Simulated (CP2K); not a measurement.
Consider acetamide at its PBE geometry (Å).

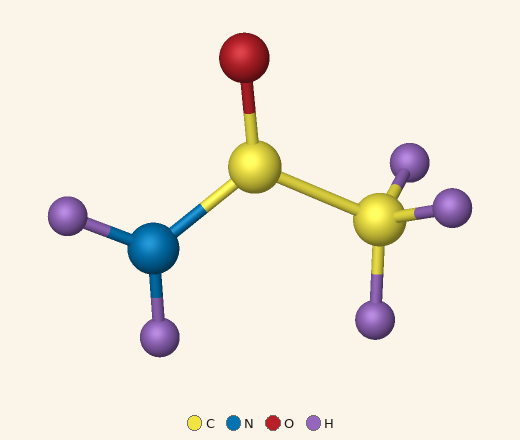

The molecule (carbon yellow, nitrogen blue, oxygen red, hydrogen purple).

```xyz
9

C    -1.0648   -0.1888   -0.2609
C     0.1736    0.0480    0.5872
N     1.3406    0.2465   -0.1067
O     0.1431    0.0627    1.8201
H    -1.4568   -1.1893   -0.0380
H    -0.8860   -0.1069   -1.3402
H    -1.8330    0.5371    0.0327
H     2.1954    0.3804    0.4226
H     1.3880    0.2103   -1.1168
```

Method: CP2K XAS_TDP, all-electron GAPW, PBEh(45%), aug-cc-pVDZ, TDA, no relativity.

Where do the C K-edge lines lie, and how strong are they?

Leading lines: C1 283.82 eV and C2 283.34 eV. The leading line of an atom is its first one with 35 % of the strongest within 2.5 eV of its lowest line over the strength cut. 

The first six lines of each atom computed with a strength over 0.0015:

| atom | energy (eV) | states | strength, one atom |
| --- | --- | --- | --- |
| C1 (bonded to C and 3 H) | 283.82 | 2 | 0.0099 |
|  | 284.64 | 1 | 0.0195 |
|  | 285.15 | 1 | 0.0055 |
|  | 285.26 | 1 | 0.0161 |
|  | 285.63 | 1 | 0.0061 |
|  | 286.23 | 1 | 0.0044 |
| C2 (bonded to C, N and O) | 283.34 | 1 | 0.0757 |
|  | 287.99 | 1 | 0.0023 |
|  | 288.69 | 1 | 0.0084 |
|  | 289.04 | 1 | 0.0042 |
|  | 290.12 | 1 | 0.0050 |
|  | 290.18 | 1 | 0.0029 |

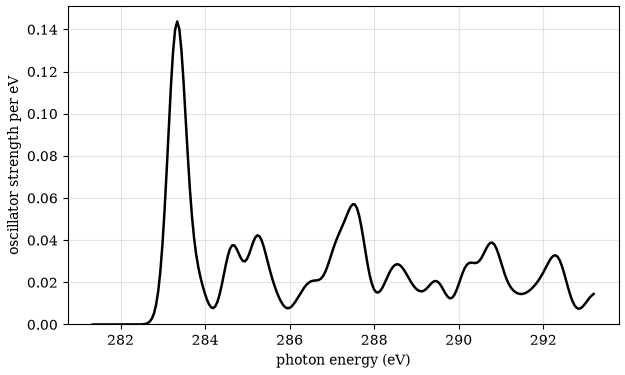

All atoms added, broadened by 0.5 eV.

Lines are vertical, at one geometry, with no vibrational structure. Without a correction of the core level, line positions, and the gaps between valence and Rydberg lines, follow the share of exact exchange. At this level such K lines come out 3 to 6 eV under measured ones. These values hold no scalar relativity, about 0.1 eV for C 1s. Rydberg lines, and the discretised continuum above threshold, depend on the basis and the box.

The run (CP2K, core-level spectrum, PBEh(45%), all-electron, C2H5NO, 9 atoms, basis aug-cc-pVDZ) took 87 s on 2 threads of Arm Neoverse N1, shared host.

[Banner, clock and machine lines of the logs are left out without a mark of their own.]

[Logs are printed without paths, hosts, clocks, repeated set-up lines and the standing remarks that a program may print on its own settings, such as how far it seeks lower states.]

[Hosts, paths, dates, database ids (printed as entryN), source tags and the programs' standing remarks are cut or masked in the printed files.]
